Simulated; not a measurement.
**Nudged elastic band of SiSbH$_{5}$O**

The run: nudged elastic band of SiSbH$_{5}$O, SMILES [OH][SbH][SiH3]. Method and program: RKS PBE0-D4/def2-SVP.

One setting was made poor on purpose. It belongs to a series of runs on one base structure; here: band between the two ends.

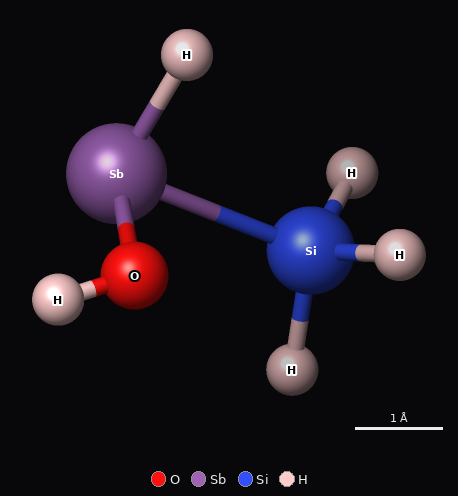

**Figure 1.** The input geometry (ball-and-stick view, seen at a tilt). Sticks mark near contacts. Bond lengths as drawn: H–O 0.96 Å, H–Sb 1.72 Å, H–Si 1.49 to 1.50 Å, O–Sb 2.01 Å and Sb–Si 2.58 Å.

Key numbers

- outcome: converged
- highest image above the start: 0.066 eV
- highest image above the end: 0.066 eV
- hardware: 1 thread of Arm Neoverse V1, 24 GiB of memory available, shared host
- wall time: 2.1 min
- peak memory: 0.17 GiB

Remarks

A deliberately poor setting: loose force. Whether the highest image is a saddle point, and of what order, was not checked.

The input
```yaml
crystal:
  periodic: [false, false, false]
  atoms:
    - { symbol: O, position_ang: [-1.805251, 0.53262, -0.779935] }
    - { symbol: Sb, position_ang: [0.123842, 0.603781, -1.351187] }
    - { symbol: Si, position_ang: [0.806788, -0.740119, 0.745677] }
    - { symbol: H, position_ang: [-2.350988, 0.496111, -1.574191] }
    - { symbol: H, position_ang: [0.491868, 2.078545, -0.536672] }
    - { symbol: H, position_ang: [0.089502, -0.214228, 1.944016] }
    - { symbol: H, position_ang: [2.284808, -0.636868, 0.9573] }
    - { symbol: H, position_ang: [0.45173, -2.176942, 0.539192] }
basis:
  gaussian: { orbitals: def2-SVP }
hamiltonian:
  xc: pbe0
  dispersion: d4
neb:
  order_check: false
  images: 7
  f_tol: 0.2
  max_iterations: 60
  final_atoms:
    - { symbol: O, position_ang: [-1.53970307, 1.26225048, -0.45610024] }
    - { symbol: Sb, position_ang: [-0.33307368, -0.01079519, -1.44419249] }
    - { symbol: Si, position_ang: [0.69469825, -0.80942285, 0.78692885] }
    - { symbol: H, position_ang: [-2.37023334, 1.32376319, -0.94264635] }
    - { symbol: H, position_ang: [0.96574775, 1.1033276, -1.65284878] }
    - { symbol: H, position_ang: [-0.2689663, -1.72478054, 1.46976906] }
    - { symbol: H, position_ang: [0.98375703, 0.35996939, 1.66779311] }
    - { symbol: H, position_ang: [1.96007236, -1.56141209, 0.51549683] }
  initial_path:
    images:
      - { positions_ang: [[-1.805251, 0.53262, -0.779935], [0.123842, 0.603781, -1.351187], [0.806788, -0.740119, 0.745677], [-2.350988, 0.496111, -1.574191], [0.491868, 2.078545, -0.536672], [0.089502, -0.214228, 1.944016], [2.284808, -0.636868, 0.9573], [0.45173, -2.176942, 0.539192]] }
      - { positions_ang: [[-1.80138713, 0.56585485, -0.715239], [0.06014058, 0.47346343, -1.37174167], [0.7842558, -0.76475666, 0.74142183], [-2.29843913, 0.71177337, -1.4785062], [0.53615207, 1.96265911, -0.69369498], [-0.02354974, -0.37746841, 1.88936948], [2.17069057, -0.46053728, 1.03417291], [0.66443596, -2.16808841, 0.53841763]] }
      - { positions_ang: [[-1.79752326, 0.5990897, -0.65054299], [-0.00356084, 0.34314585, -1.39229634], [0.7617236, -0.78939431, 0.73716665], [-2.24589025, 0.92743574, -1.3828214], [0.58043615, 1.84677322, -0.85071796], [-0.13660148, -0.54070881, 1.83472297], [2.05657315, -0.28420657, 1.11104582], [0.87714193, -2.15923481, 0.53764326]] }
      - { positions_ang: [[-1.79365939, 0.63232454, -0.58584699], [-0.06726226, 0.21282828, -1.41285101], [0.73919141, -0.81403197, 0.73291148], [-2.19334138, 1.1430981, -1.28713661], [0.62472022, 1.73088733, -1.00774094], [-0.24965322, -0.70394922, 1.78007645], [1.94245572, -0.10787585, 1.18791873], [1.08984789, -2.15038122, 0.53686888]] }
      - { positions_ang: [[-1.78979553, 0.66555939, -0.52115098], [-0.13096368, 0.0825107, -1.43340568], [0.71665921, -0.83866963, 0.7286563], [-2.1407925, 1.35876047, -1.19145181], [0.6690043, 1.61500144, -1.16476392], [-0.36270495, -0.86718962, 1.72542993], [1.82833829, 0.06845487, 1.26479164], [1.30255386, -2.14152762, 0.53609451]] }
      - { positions_ang: [[-1.72727241, 0.81473216, -0.5048883], [-0.18149118, 0.05918423, -1.43610238], [0.71116897, -0.83135793, 0.74322444], [-2.19815271, 1.35001115, -1.12925044], [0.74319016, 1.48708298, -1.28678513], [-0.33927029, -1.08158735, 1.66151472], [1.61719298, 0.1413335, 1.36554201], [1.46693349, -1.99649874, 0.53094509]] }
      - { positions_ang: [[-1.6647493, 0.96390494, -0.48862561], [-0.23201868, 0.03585776, -1.43879908], [0.70567873, -0.82404624, 0.75779258], [-2.25551292, 1.34126183, -1.06704908], [0.81737602, 1.35916452, -1.40880635], [-0.31583563, -1.29598508, 1.5975995], [1.40604766, 0.21421213, 1.46629238], [1.63131311, -1.85146986, 0.52579567]] }
      - { positions_ang: [[-1.60222619, 1.11307771, -0.47236293], [-0.28254618, 0.01253129, -1.44149578], [0.70018849, -0.81673454, 0.77236071], [-2.31287313, 1.33251251, -1.00484772], [0.89156189, 1.23124606, -1.53082756], [-0.29240096, -1.51038281, 1.53368428], [1.19490234, 0.28709076, 1.56704274], [1.79569274, -1.70644097, 0.52064625]] }
      - { positions_ang: [[-1.53970307, 1.26225048, -0.45610024], [-0.33307368, -0.01079519, -1.44419249], [0.69469825, -0.80942285, 0.78692885], [-2.37023334, 1.32376319, -0.94264635], [0.96574775, 1.1033276, -1.65284878], [-0.2689663, -1.72478054, 1.46976906], [0.98375703, 0.35996939, 1.66779311], [1.96007236, -1.56141209, 0.51549683]] }
```

Run as:
```bash
dft run input.yaml --threads 1 --pin off --max-ram 2048MiB --backend cpu --events-out ev --progress --plain --runs-dir out
```

Output
```
Engine: dft, aarch64-unknown-linux-gnu
Functional definition: PBE0
  parameter a = 0.25
  parameter kappa = 0.804
  parameter beta = 0.06672455060314922
  exchange = (1 - a)*pbe_x(kappa = kappa, mu = beta*pi^2/3) + a*exact_x
  correlation = pbe_c(beta = beta)
955 factors; integrals over basis functions are off by at most 3.0e-4 eV
mean field evaluation 1: about -16529.1751 eV, gradient 4.9e1 eV
mean field evaluation 2: about -16500.7678 eV, gradient 1.2e2 eV
mean field evaluation 4: about -16533.7030 eV, gradient 3.8e0 eV
mean field evaluation 8: about -16533.7538 eV, gradient 4.1e-2 eV
mean field -16533.75375726 eV, -607.6042435984 hartree, gradient 7.6e-5 eV, S^2 0.000000; 0 other end points of the search recorded, 0 dependent functions left out
the calculation of the forces begins
reference -16533.75378382 eV, -607.6042445746 hartree; 25, 25 occupied and 58, 58 virtual orbitals, 955 factors
955 factors; integrals over basis functions are off by at most 5.7e-4 eV
mean field evaluation 16: about -16500.8701 eV, gradient 1.2e2 eV
mean field -16533.75391223 eV, -607.6042492934 hartree, gradient 3.9e-5 eV, S^2 0.000000; 0 other end points of the search recorded, 0 dependent functions left out
[... from here on the field's lines of each further geometry are left out, up to the last ...]
NEB iter   1: max|band force component| = 2.846e0 eV/Å  barrier→ = 0.4127 eV  barrier← = 0.4127 eV  Δτ_max = 0.2000 Å  (210 SCF iters)
NEB iter   2: max|band force component| = 8.033e-1 eV/Å  barrier→ = 0.1398 eV  barrier← = 0.1399 eV  Δτ_max = 0.1683 Å  (192 SCF iters)
NEB iter   3: max|band force component| = 4.612e-1 eV/Å  barrier→ = 0.0819 eV  barrier← = 0.0819 eV  CI = image 4  Δτ_max = 0.0938 Å  (198 SCF iters)
the calculation of the forces begins
reference -16533.74498702 eV, -607.6039212980 hartree; 25, 25 occupied and 58, 58 virtual orbitals, 955 factors
955 factors; integrals over basis functions are off by at most 3.2e-4 eV
mean field evaluation 384: about -16533.6885 eV, gradient 4.3e-5 eV
mean field -16533.68846779 eV, -607.6018442549 hartree, gradient 1.4e-5 eV, S^2 0.000000; 1 other end points of the search recorded, 0 dependent functions left out
the calculation of the forces begins
reference -16533.68849389 eV, -607.6018452140 hartree; 25, 25 occupied and 58, 58 virtual orbitals, 955 factors
NEB iter   4: max|band force component| = 1.566e-1 eV/Å  barrier→ = 0.0656 eV  barrier← = 0.0656 eV  CI = image 4  Δτ_max = 0.0000 Å  (385 SCF iters)
```

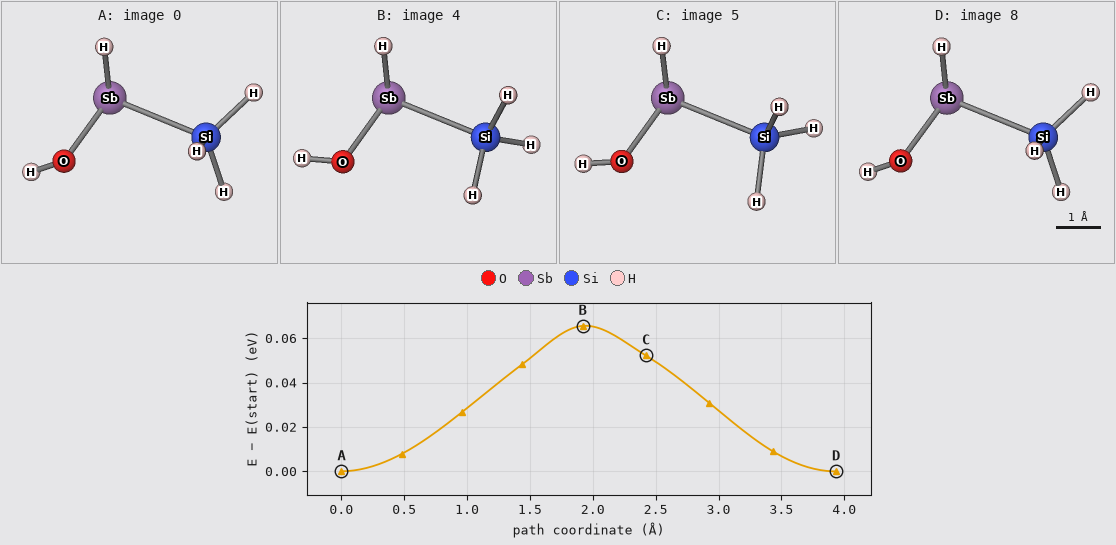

**Figure 2.** Images of the last band (counted from 0; ball-and-stick, seen on its broad side) above the energy along the path; the line is a cubic interpolation that uses the forces. The highest image is number 4, 0.066 eV above the start and 0.066 eV above the end (the climbing image); start and end have the same energy. The path is 3.93 Å long. The band converged in 4 iterations.

```
Total energy: -16533.83265909 eV, -607.6071431871 hartree
Atom 0 at    -1.801114     0.774773    -0.553551 Å, force     0.156090    -0.034082     0.022017 eV/Å
Atom 1 at    -0.095260     0.193975    -1.464935 Å, force    -0.147916     0.046949     0.024945 eV/Å
Atom 2 at     0.768814    -0.817752     0.762788 Å, force     0.028424     0.006004    -0.005686 eV/Å
Atom 3 at    -2.373242     1.191631    -1.207283 Å, force    -0.051278    -0.014013    -0.072613 eV/Å
Atom 4 at     0.798884     1.643375    -1.166044 Å, force     0.013010    -0.009845     0.010841 eV/Å
Atom 5 at    -0.363118    -0.822127     1.735463 Å, force    -0.005659     0.008447    -0.014203 eV/Å
Atom 6 at     1.904256    -0.003955     1.289391 Å, force     0.024793    -0.010704     0.043071 eV/Å
Atom 7 at     1.253079    -2.217020     0.548371 Å, force    -0.017465     0.007244    -0.008370 eV/Å
Dipole moment:     0.082069    -0.002554    -0.315435 e Å
this run last wrote the band of iteration 4 to [file]
```

The last band as extended XYZ (Å, eV, eV/Å)
```
8
Properties=species:S:1:pos:R:3:forces:R:3 image=0 energy=-16533.89820
O    -1.8053    0.5326   -0.7799   -0.0052   0.0006  -0.0001
Sb    0.1238    0.6038   -1.3512    0.0056   0.0108   0.0042
Si    0.8068   -0.7401    0.7457   -0.0012  -0.0016   0.0062
H    -2.3510    0.4961   -1.5742   -0.0058  -0.0025  -0.0043
H     0.4919    2.0785   -0.5367    0.0031  -0.0053  -0.0054
H     0.0895   -0.2142    1.9440    0.0013  -0.0037   0.0014
H     2.2848   -0.6369    0.9573    0.0019   0.0001  -0.0026
H     0.4517   -2.1769    0.5392    0.0003   0.0017   0.0008
8
Properties=species:S:1:pos:R:3:forces:R:3 image=1 energy=-16533.89037
O    -1.8237    0.6086   -0.7304    0.0221  -0.0112  -0.0281
Sb    0.0787    0.5032   -1.3844   -0.0297   0.0123   0.0458
Si    0.7985   -0.7693    0.7511   -0.0063   0.0507  -0.0509
H    -2.4022    0.6598   -1.5009    0.0084  -0.0097   0.0062
H     0.6003    1.9822   -0.6642   -0.0046  -0.0055   0.0020
H    -0.0583   -0.3467    1.8967    0.0020   0.0132   0.0092
H     2.2317   -0.4539    1.0377    0.0243  -0.0148   0.0131
H     0.6673   -2.2409    0.5386   -0.0163  -0.0350   0.0027
8
Properties=species:S:1:pos:R:3:forces:R:3 image=2 energy=-16533.87153
O    -1.8213    0.6703   -0.6644    0.0459  -0.0073  -0.0679
Sb    0.0304    0.4059   -1.4184   -0.0752   0.0166   0.0621
Si    0.7920   -0.7911    0.7519   -0.0012   0.0712  -0.0551
H    -2.4264    0.8206   -1.4016    0.0251  -0.0252   0.0210
H     0.6914    1.8858   -0.8227   -0.0081  -0.0058   0.0133
H    -0.1949   -0.4910    1.8296    0.0056   0.0189   0.0101
H     2.1481   -0.2921    1.1338    0.0257  -0.0213   0.0188
H     0.8731   -2.2655    0.5361   -0.0179  -0.0471  -0.0022
8
Properties=species:S:1:pos:R:3:forces:R:3 image=3 energy=-16533.84996
O    -1.8139    0.7271   -0.6045    0.0871  -0.0033  -0.0484
Sb   -0.0283    0.3029   -1.4446   -0.1186   0.0275   0.0376
Si    0.7849   -0.8068    0.7561    0.0125   0.0393  -0.0187
H    -2.4222    0.9981   -1.3033    0.0196  -0.0415  -0.0020
H     0.7576    1.7750   -0.9977   -0.0012  -0.0040   0.0214
H    -0.2974   -0.6508    1.7721    0.0089   0.0153  -0.0005
H     2.0405   -0.1444    1.2240    0.0116  -0.0220   0.0193
H     1.0712   -2.2582    0.5421   -0.0199  -0.0112  -0.0086
8
Properties=species:S:1:pos:R:3:forces:R:3 image=4 energy=-16533.83263
O    -1.8011    0.7748   -0.5536    0.1561  -0.0341   0.0220
Sb   -0.0953    0.1940   -1.4649   -0.1479   0.0469   0.0249
Si    0.7688   -0.8178    0.7628    0.0284   0.0060  -0.0057
H    -2.3732    1.1916   -1.2073   -0.0513  -0.0140  -0.0726
H     0.7989    1.6434   -1.1660    0.0130  -0.0098   0.0108
H    -0.3631   -0.8221    1.7355   -0.0057   0.0084  -0.0142
H     1.9043   -0.0040    1.2894    0.0248  -0.0107   0.0431
H     1.2531   -2.2170    0.5484   -0.0175   0.0072  -0.0084
8
Properties=species:S:1:pos:R:3:forces:R:3 image=5 energy=-16533.84598
O    -1.7349    0.9382   -0.4933    0.0467   0.0058  -0.0609
Sb   -0.1534    0.1450   -1.4622   -0.1074   0.0333   0.0472
Si    0.7552   -0.8109    0.7719    0.0328   0.0107  -0.0107
H    -2.4019    1.1760   -1.1494    0.0163  -0.0303   0.0204
H     0.8693    1.5284   -1.3230    0.0241  -0.0044  -0.0088
H    -0.4157   -1.0452    1.6676   -0.0029  -0.0078  -0.0156
H     1.7244    0.1219    1.4219   -0.0129  -0.0089   0.0211
H     1.4494   -2.1104    0.5106    0.0033   0.0016   0.0073
8
Properties=species:S:1:pos:R:3:forces:R:3 image=6 energy=-16533.86734
O    -1.6687    1.0731   -0.4708   -0.0135   0.0125  -0.0567
Sb   -0.2110    0.0914   -1.4572   -0.0903   0.0132   0.0076
Si    0.7384   -0.8081    0.7772    0.0256   0.0096   0.0202
H    -2.4112    1.1996   -1.0757    0.0639  -0.0308   0.0476
H     0.9138    1.3963   -1.4552    0.0411   0.0021  -0.0152
H    -0.4194   -1.2776    1.5951    0.0064  -0.0144  -0.0094
H     1.5033    0.2349    1.5252   -0.0307  -0.0099   0.0108
H     1.6472   -1.9668    0.5055   -0.0025   0.0177  -0.0048
8
Properties=species:S:1:pos:R:3:forces:R:3 image=7 energy=-16533.88910
O    -1.6050    1.1774   -0.4629   -0.0097   0.0155  -0.0178
Sb   -0.2704    0.0398   -1.4528   -0.0354  -0.0011   0.0013
Si    0.7165   -0.8063    0.7822    0.0035   0.0072   0.0074
H    -2.4016    1.2478   -1.0035    0.0396  -0.0174   0.0239
H     0.9500    1.2519   -1.5594    0.0165  -0.0024  -0.0134
H    -0.3676   -1.5088    1.5322    0.0051  -0.0096  -0.0061
H     1.2500    0.3202    1.6040   -0.0192  -0.0069   0.0075
H     1.8204   -1.7792    0.5045   -0.0004   0.0146  -0.0028
8
Properties=species:S:1:pos:R:3:forces:R:3 image=8 energy=-16533.89825
O    -1.5397    1.2623   -0.4561   -0.0026   0.0026  -0.0022
Sb   -0.3331   -0.0108   -1.4442    0.0004  -0.0045  -0.0026
Si    0.6947   -0.8094    0.7869    0.0028   0.0025   0.0002
H    -2.3702    1.3238   -0.9426   -0.0008   0.0006   0.0031
H     0.9657    1.1033   -1.6528    0.0005   0.0008  -0.0003
H    -0.2690   -1.7248    1.4698   -0.0015   0.0004  -0.0017
H     0.9838    0.3600    1.6678    0.0005  -0.0015   0.0024
H     1.9601   -1.5614    0.5155    0.0007  -0.0008   0.0012
```
